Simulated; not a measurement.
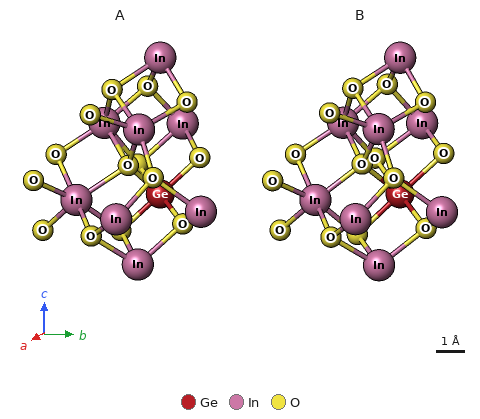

Two geometries of a defect cell of composition GeIn31O48 (cell charge −1), drawn at one scale. One is the start of a relaxation, the other its converged end. A ball-and-stick model of the atoms within 4.2 Å of the atom that moves most (axes of the cell of the calculation (origin shifted)), seen slightly off an axis.

Theory: DFT, PBEsol, PAW, plane waves. Settings: plane-wave cutoff 420 eV; k-point mesh 1 × 1 × 1; mesh shifted by (0.25, 0.25, 0.25); no spin polarisation; atoms relaxed in a fixed cell; force threshold 0.03 eV/Å; at most 80 steps.

Q: Which one is relaxed?

A: Structure A is the relaxed one. After 6 geometry steps the energy has fallen by 1.543 eV per cell of the calculation. Largest force component: 0.92 eV/Å at the start, 0.0039 eV/Å at the end. The largest moves, 0.25 Å, are those of O atoms. By element the largest moves are O 0.25 Å, In 0.09 Å, Ge 0.04 Å. The lattice vectors keep their values. Some distances before and after: Ge–O 2.199 → 1.967 Å, Ge–O 2.173 → 1.967 Å, Ge–O 2.149 → 1.967 Å, In–O 2.162 → 2.279 Å. Bond angles that change, for instance: In–O–In 127.0° → 117.5°, O–In–O 79.1° → 70.5°, Ge–O–In 124.9° → 133.2°. The run took 5.5 s on 1 × NVIDIA GB200 with 8 threads of Arm Neoverse-V2, peak memory 1.9 GiB.

Limits of the set-up: the cell is charged, on a uniform background, and energies carry no finite-size correction.
